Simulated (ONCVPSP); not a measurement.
## Ni: pseudopotential generation

Nickel (Ni, Z = 28), core [Ar], reference valence 3d8 (an ion of charge +2), valence charge 10. Level asked for: ONCV potential, PBEsol, scalar-relativistic, made with ONCVPSP 4.0.1.

### Input file
```
# ATOM AND REFERENCE CONFIGURATION
# atsym  z   nc   nv     iexc    psfile
  Ni 28.00    5    1  -116133      upf
#
#   n    l    f
    1    0    2.00
    2    0    2.00
    2    1    6.00
    3    0    2.00
    3    1    6.00
    3    2    8.00
#
# PSEUDOPOTENTIAL AND OPTIMIZATION
# lmax
    3
#
#   l,   rc,      ep,       ncon, nbas, qcut
    0    1.30    0.11    4    7    5.50
    1    1.45    0.44    5    8    5.10
    2    1.40    0.00    3    8   11.20
    3    1.45    0.13    3    7    8.70
#
# LOCAL POTENTIAL
# lloc, lpopt,  rc(5),   dvloc0
    4    5    1.10    0.00
#
# VANDERBILT-KLEINMAN-BYLANDER PROJECTORs
# l, nproj, debl
    0    1    0.50
    1    2    1.80
    2    2    0.50
    3    2    2.60
#
# MODEL CORE CHARGE
# icmod, fcfact, rcfact
    0    0.00    0.00
#
# LOG DERIVATIVE ANALYSIS
# epsh1, epsh2, depsh
   -3.00    5.00    0.02
#
# OUTPUT GRID
# rlmax, drl
    6.00    0.01
#
# TEST CONFIGURATIONS
# ncnf
    4
# nvcnf
#   n    l    f
    2
    3    2    8.00
    4    0    2.00
#
    2
    3    2    8.00
    4    0    1.00
#
    1
    3    2    7.00
#
    1
    3    2    9.00
#
```

Run as:
```bash
oncvpsp.x < Ni.dat > Ni.out
```

### Output (extracts)
```
ONCVPSP  (Optimized Norm-Conservinng Vanderbilt PSeudopotential)
scalar-relativistic version 4.0.1

#   n    l    f        energy (Ha)
    1    0    2.00    -3.0223184E+02
    2    0    2.00    -3.6754968E+01
    2    1    6.00    -3.1733203E+01
    3    0    2.00    -4.7927446E+00
    3    1    6.00    -3.3412091E+00
    3    2    8.00    -1.0414751E+00

Reference configufation results
  iterations    28
  all-electron total energy (Ha)   -1.51825836D+03

Begin loop to  construct optimized pseudo wave functions
and semi-local pseudopoentials for all angular momenta

   Wellstate for l =  0  n =  5
     eigenvalue =   0.1100
     asymptotic potential =   0.6100
     half-point radius =  3.6175

Calculating optimized projector #   1

 for l=   0

    Fraction of norm inside rc  0.040812
    Optimizing pswf for qcut=   5.49 a_B^-1,  ecut=  15.09 Ha

optimize: ERROR ps0norm > uunorm, code will stop
```

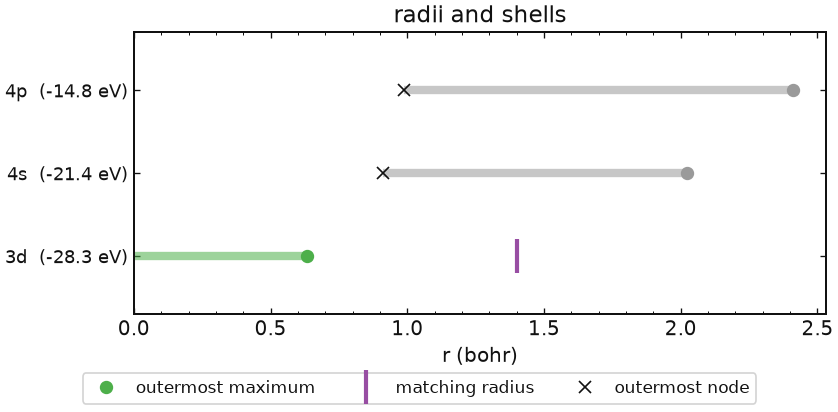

*Outer shells of the all-electron reference atom: each bar runs from the outermost node (or the nucleus) to the outermost maximum of u(r); the tick is the radius chosen for the pseudo-wave. Shells without a tick have no pseudo-wave of their own. Levels, nodes and maxima are from ld1.x, scalar-relativistic.*

- Radii against the shells: 3d: 1.40 bohr, outside the maximum.

### Outcome

```tsv
quantity	value
outcome	ended with an error
hardware	1 CPU thread, shared host
```

### Diagnosis

The generator stopped with the message “optimize: ERROR ps0norm > uunorm, code will stop”. In words: the continuity conditions at rc already need more norm inside rc than the all-electron wave has, so norm conservation cannot be met. It was at work on the s channel when it stopped.

The ONCVPSP run behind this lasted 0.28 s of wall time on one thread (processor not recorded).
